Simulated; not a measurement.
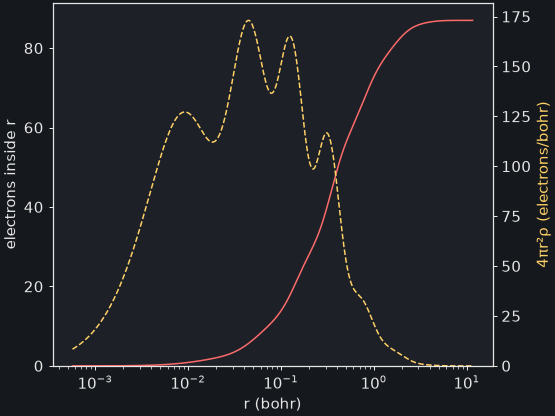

System: Ac²⁺ (Z = 89, 87 electrons), configuration [Rn] 7s1. The calculation used the in-house radial solver at this level: scalar-relativistic Kohn-Sham, AM05, spin-unpolarised, spherical densities, finite nucleus.

```
Z 89
configuration [Rn] 7s1
relativity scalar-relativistic
functional am05,am05
spin unpolarised
nucleus finite rms 5.6697 fm
c 137.035999084
```

Launched within a batch that task.json describes:
```bash
python run_ks.py task.json out
```

The plot shows the number of electrons inside radius r (solid) and the radial density 4πr²ρ (dashed).

Question: What does the plot show?

Answer: The count levels off at 87 electrons. Half of them lie within 0.342 bohr, 90 % within 1.37 bohr and 99 % within 3.25 bohr. The radial density has minima at 0.0182, 0.0787 and 0.219 bohr, where the count stands at 1.8, 10.9 and 30.0; these part the shells that the density resolves.

Run time: the run behind this took 0.23 s of wall time on one thread of Arm Neoverse N1. The host was shared with other jobs.
